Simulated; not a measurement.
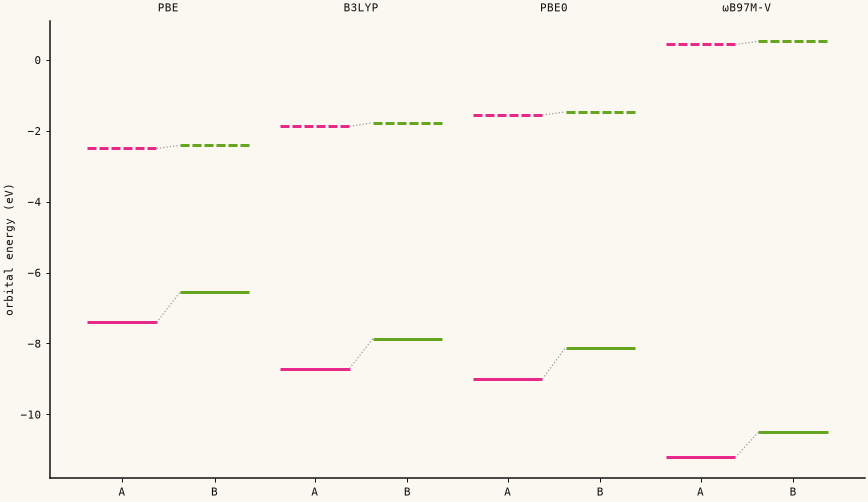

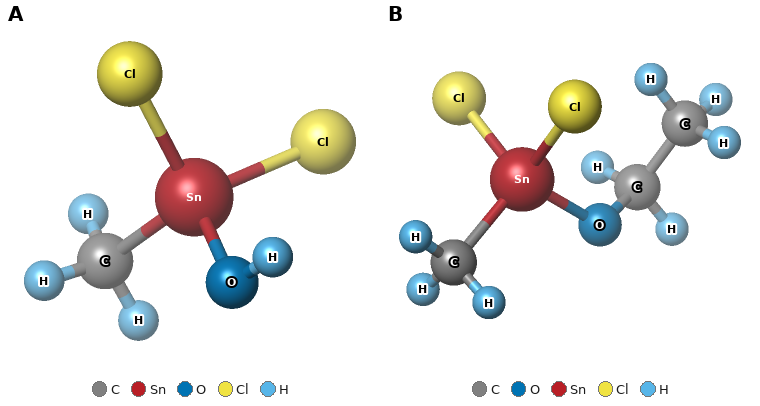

One change: A, CH₄Cl₂OSn (SMILES [CH3][Sn]([OH])([Cl])[Cl]), becomes B, C₃H₈Cl₂OSn (SMILES CC[O][Sn]([CH3])([Cl])[Cl]). H on O is replaced by C₂H₅. HOMO (solid) and LUMO (dashed) computed in def2-TZVPP at PBE0-D4/def2-TZVP geometries, both minima by their frequencies, gas phase. Empty levels above zero depend strongly on the basis.

### What does the change do to HOMO and LUMO?

PBE: the HOMO rises by 0.85 eV, the LUMO rises by 0.09 eV, and the separation goes from 4.91 to 4.15 eV. B3LYP: the HOMO rises by 0.84 eV, the LUMO rises by 0.10 eV, and the separation goes from 6.83 to 6.09 eV. PBE0: the HOMO rises by 0.89 eV, the LUMO rises by 0.09 eV, and the separation goes from 7.45 to 6.65 eV. ωB97M-V: the HOMO rises by 0.71 eV, the LUMO rises by 0.09 eV, and the separation goes from 11.65 to 11.02 eV.

### Do the functionals agree on the effect?

They agree on the direction for both levels; the HOMO shift lies between 0.71 and 0.89 eV and the LUMO shift between 0.09 and 0.10 eV, while the separations themselves differ by up to 6.9 eV between functionals.

Note: core potentials past krypton; spin-orbit coupling is left out, and with Sn it can shift these values; one conformer of each flexible molecule.
